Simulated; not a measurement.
## AlSe2: single-point calculation

The run: single-point calculation of AlSe2 (Pmmn, 6 atoms in the cell). Method and program: DFT PBE, scalar-relativistic, plane waves, PAW, no spin polarisation.

The structure was made by swapping elements on the sites of another compound; it need not be a known phase. It belongs to a series of runs on one base structure; here: the structure that the rattled Cu2Sb type (P4/nmm, No. 129) fell into. Figures and captions count atoms from 1; the log counts them from 0 in places.

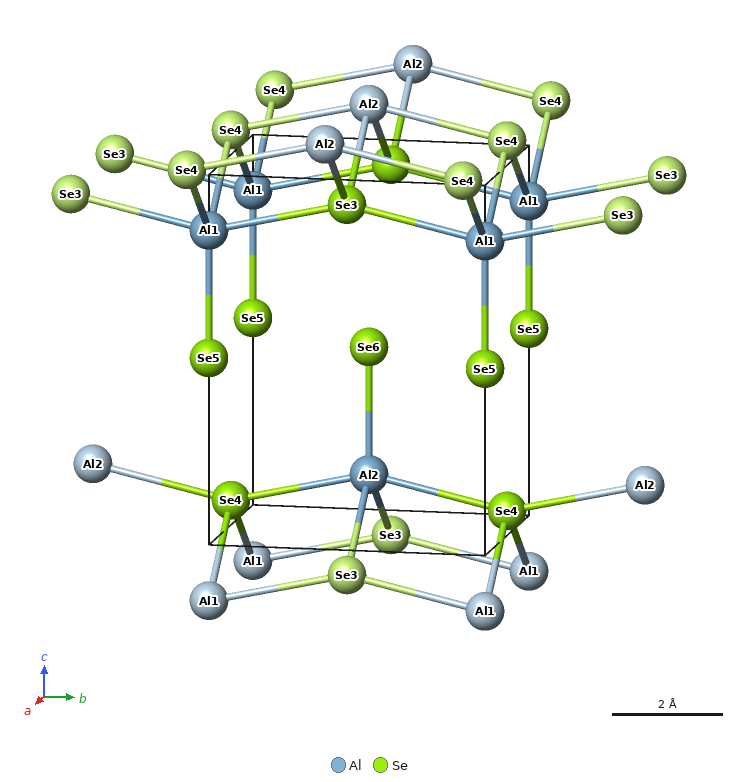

Fig. 1: The structure as given in the input (ball-and-stick view of the cell of the calculation, seen slightly off an axis; neighbours outside the cell are drawn fainter; atoms are numbered from 1 in the order of the input).

Input:
```yaml
crystal:
  lattice:
    - [3.9720284198, 0.0, 0.0]
    - [0.0, 5.1467017827, 0.0]
    - [0.0, 0.0, 6.8833531081]
  atoms:
    - { symbol: Al, position: [0.0, 0.0, 0.8495174211] }
    - { symbol: Al, position: [0.5, 0.5, 0.1504825789] }
    - { symbol: Se, position: [0.0, 0.5, 0.9331407871] }
    - { symbol: Se, position: [0.5, 0.0, 0.0668592129] }
    - { symbol: Se, position: [0.0, 0.0, 0.5048610936] }
    - { symbol: Se, position: [0.5, 0.5, 0.4951389064] }
basis:
  ecutwfc: 420
kpoints:
  mp_grid: { grid: [4, 4, 4] }
hamiltonian:
  xc: pbe
scf:
  occupations: { method: gaussian, width: 0.1 }
  lower_state_search: "off"
output:
  forces: true
  stress: true
  eigenvalues: true
```

Run on 1 thread of Intel Xeon (Granite Rapids), 192 GiB of memory available, shared host.

Launched with:
```bash
dft run input.yaml --threads 1 --pin off --max-ram 2560MiB --backend cpu --events-out ev --progress --plain --runs-dir out
```

What the program printed:
```
Engine: dft, x86_64-unknown-linux-gnu
Pseudopotentials: kind: paw
Pseudopotential: Al, paw, valence charge 3, recommended cutoff 420 eV (normal), Al.paw
Pseudopotential: Se, paw, valence charge 16, recommended cutoff 420 eV (normal), Se.paw
Functional definition: PBE
  parameter kappa = 0.804
  parameter beta = 0.06672455060314922
  exchange = pbe_x(kappa = kappa, mu = beta*pi^2/3)
  correlation = pbe_c(beta = beta)
Crystal: 6 atoms, lattice volume = 140.715 Å³
Basis set: ecut = 420 eV, 2775 PW (Γ), exchange–correlation on 54×72×96 points (8 copies of the dense FFT grid, shifted against one another)
Bands: 42, of which v1, the nominal top of the filled ones, is band 35 counted from 1 (34 counted from 0)
Symmetry: 8 space group operations
Space group: Pmmn (ITA 59), of the structure as read, at distance tolerance 5.2e-5 Å
k-points: 27 of 64
Non-local potential: Al, projectors of the file, l = 0: 2, l = 1: 2, l = 2: 1
Non-local potential: Se, projectors of the file, l = 0: 2, l = 1: 2, l = 2: 3, l = 3: 1
PAW form: soft (Blöchl's): semilocal exchange-correlation on the pseudo side does not see the compensation charge
PAW one-centre angular grid: Al, 110 points (default); XC on 64 Gauss nodes
PAW one-centre angular grid: Se, 590 points (default); XC on 64 Gauss nodes
Initial density: superposition of atomic densities (neutral atoms: chi_scale 0, normalization atom), corrected by the library's trained network
Initial wavefunctions: pseudopotential atomic-orbital guess
Functional: x = pbe(κ = 0.804, μ = 0.2195149727645171), c = pbe(β = 0.06672455060314922)
SCF iter   1: F=—  HF=-22954.127922 eV  |F-HF|=—  |Δ(HF+E_count)|=         —  Δρ=2.09e-3  dr2=2.12e-2  ethr=1.77e-3  ⟨swp⟩=6.6  Hψ=4492  notcnv=0  defer=2
preconditioner: auto → LDOS  [metal: Δε(μ)=0.052 eV  Ē_g=9.143 eV  σ=0.100 eV  W_gap=0.29  n_scr=36 (ndim 8)  ℏωp=17.1 eV  f_vac=0.011  D(μ)=2.63/eV (n_scr^D=16)  β→1.0]
SCF iter   2: F=—  HF=-22954.124292 eV  |F-HF|=—  |Δ(HF+E_count)|=   3.63e-3  Δρ=1.30e-3  dr2=6.31e-3  ethr=3.02e-5  ⟨swp⟩=2.0  Hψ=1787  notcnv=0  defer=38
SCF iter   3: F=—  HF=-22954.122608 eV  |F-HF|=—  |Δ(HF+E_count)|=   1.68e-3  Δρ=3.23e-4  dr2=4.59e-4  ethr=9.02e-6  ⟨swp⟩=2.0  Hψ=1447  notcnv=0  defer=38
SCF iter   4: F=—  HF=-22954.122492 eV  |F-HF|=—  |Δ(HF+E_count)|=   1.16e-4  Δρ=8.57e-5  dr2=1.87e-5  ethr=6.56e-7  ⟨swp⟩=2.3  Hψ=1730  notcnv=0  defer=38
SCF iter   5: F=—  HF=-22954.122574 eV  |F-HF|=—  |Δ(HF+E_count)|=   8.15e-5  Δρ=2.16e-5  dr2=6.56e-7  ethr=2.67e-8  ⟨swp⟩=2.0  Hψ=1607  notcnv=0  defer=35
SCF iter   6: F=-22954.122574 eV  HF=-22954.122574 eV  |F-HF|=5.58e-8  |Δ(HF+E_count)|=   6.29e-7  Δρ=7.01e-6  dr2=7.40e-8  ethr=1.43e-10  ⟨swp⟩=8.6  Hψ=5038  notcnv=0
SCF 1 converged in 6 iterations: F = -22954.122574 eV  dr2 = 7.40e-8
  greatest PAW one-centre occupation: 1.000 electrons in one spin orbital (limit 2), on the Se atom at site 5 (counted from 0), in its partial waves of l = 2
SCF converged after 6 iterations
Free energy (F): -22954.122574 eV
Harris-Foulkes:  -22954.122574 eV  (|F-HF|=5.58e-8)
Internal energy: -22954.108724 eV  (E = F + TS)
E sigma→0 (E₀):  -22954.115649 eV
Entropy (-TS):   -0.013850 eV (-2.308 meV/atom)
Fermi energy:    7.460047 eV
--- Per-component energies (eV) ---
  E_band       = -1571.204590
  E_kinetic    = 518.418389
  E_local      = -10295.057237  (includes V_loc(G=0)·N_el)
  E_nonlocal   = -2362.805930
  E_hartree    = 5074.608481
  E_xc         = -495.303467
  E_vxc        = -449.342298  (∫ρ·V_xc dr)
  E_paw        = -8579.638577  (= ΣΔE_a)
  E_vpaw       = 868.352787  (= ΣTr[D̂ρ^β])
  E_aug_tail   = -0.002376  (compensation charges beyond the density's cutoff)
  E_ewald      = -6814.328006
  E_smearing   = -0.013850  (= −TS)
  E_closure    = 0.000000  (closes the sum)
  Σ components = -22954.122574   (vs F -22954.122574, Δ=0.00e0)
--- Forces (eV/Å), atoms counted from 1 ---
  atom   1  Al     0.00000000     0.00000000     0.00533203
  atom   2  Al     0.00000000     0.00000000    -0.00533203
  atom   3  Se     0.00000000     0.00000000    -0.00208927
  atom   4  Se     0.00000000     0.00000000     0.00208927
  atom   5  Se     0.00000000     0.00000000     0.06958380
  atom   6  Se     0.00000000     0.00000000    -0.06958380
  max |Σ_I F_I| component: 0.00e0 eV/Å
--- Stress (GPa, compression-positive) ---
       -0.482069       0.000000       0.000000
        0.000000       0.522022       0.000000
        0.000000       0.000000      -0.050716
  P = ⅓ Tr σ = -0.0036 GPa (-0.036 kbar)
--- Band table (eV; the first three rows and the last of 27) ---
  k-point 0: bands = ["-40.4594", "-40.4593", "-40.4584", "-40.4576", "-40.4472", "-40.4435", "-40.4396", "-40.4392", "-40.4375", "-40.4374", "-40.2773", "-40.2764", "-40.2637", "-40.2624", "-40.2474", "-40.2412", "-40.1960", "-40.1959", "-40.1940", "-40.1933", "-7.4431", "-5.8753", "-5.2679", "-4.3362", "0.8472", "1.2239", "3.1331", "3.6187", "3.8777", "5.2579", "5.2715", "5.2822", "5.6076", "5.7829", "7.5726", "7.9748", "8.6489", "8.8410", "11.0109", "11.1544", "11.4681", "11.5514"]
  k-point 1: bands = ["-40.4594", "-40.4593", "-40.4584", "-40.4576", "-40.4472", "-40.4435", "-40.4396", "-40.4392", "-40.4375", "-40.4374", "-40.2773", "-40.2764", "-40.2637", "-40.2624", "-40.2474", "-40.2412", "-40.1960", "-40.1959", "-40.1940", "-40.1933", "-7.4007", "-5.9986", "-5.2218", "-4.3318", "1.2039", "1.2619", "3.1601", "3.6360", "3.6828", "4.1496", "5.4030", "5.4851", "5.5687", "5.8225", "7.7348", "7.9520", "8.5950", "9.5839", "11.3599", "11.4431", "11.7637", "11.8087"]
  k-point 2: bands = ["-40.4594", "-40.4593", "-40.4584", "-40.4576", "-40.4472", "-40.4435", "-40.4396", "-40.4392", "-40.4375", "-40.4374", "-40.2773", "-40.2764", "-40.2637", "-40.2624", "-40.2474", "-40.2412", "-40.1960", "-40.1959", "-40.1940", "-40.1933", "-7.3530", "-6.1149", "-5.1850", "-4.3303", "1.3032", "1.8532", "2.8530", "3.1886", "3.4413", "4.3979", "4.8260", "5.3793", "5.8107", "5.8491", "7.9242", "8.0640", "8.5358", "10.0334", "11.8387", "12.0555", "12.2308", "12.2838"]
  k-point 26: bands = ["-40.4594", "-40.4594", "-40.4576", "-40.4576", "-40.4457", "-40.4457", "-40.4392", "-40.4392", "-40.4375", "-40.4375", "-40.2769", "-40.2769", "-40.2630", "-40.2630", "-40.2443", "-40.2443", "-40.1957", "-40.1957", "-40.1937", "-40.1937", "-5.9927", "-5.9927", "-5.0511", "-5.0511", "-0.0605", "-0.0605", "2.6296", "2.6296", "4.4320", "4.4320", "4.8519", "4.8519", "5.7585", "5.7585", "8.1327", "8.1327", "9.3813", "9.3813", "10.0576", "10.0576", "11.2406", "11.2406"]
```

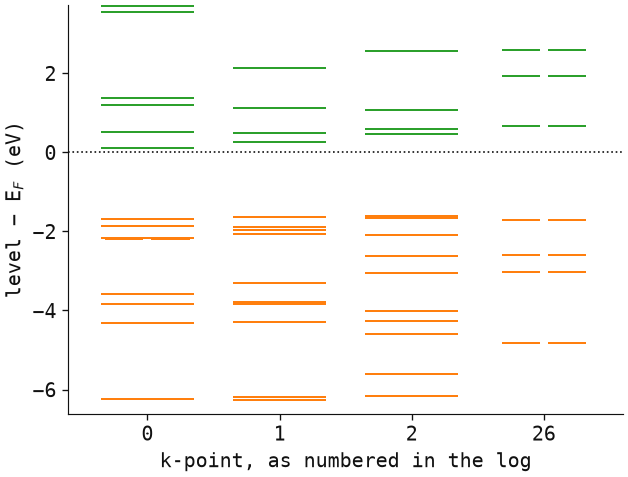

Fig. 2: Kohn–Sham levels near the Fermi level (dotted) at the few k-points that the log prints; levels within 0.02 eV of each other stand side by side. The system is metallic on the full mesh.

Summary:

| quantity | value |
| --- | --- |
| outcome | converged |
| space group (tolerance 0.01 Å) | Pmmn (59) |
| electrons treated | 70 |
| free energy | −22954.1226 eV |
| Fermi energy | 7.460 eV |
| gap on the k-point mesh | none (metallic) |
| pressure | 0.00 GPa |
| largest force (length of the vector) | 0.070 eV/Å |
| wall time | 3.9 s |
| peak memory | 0.47 GiB |
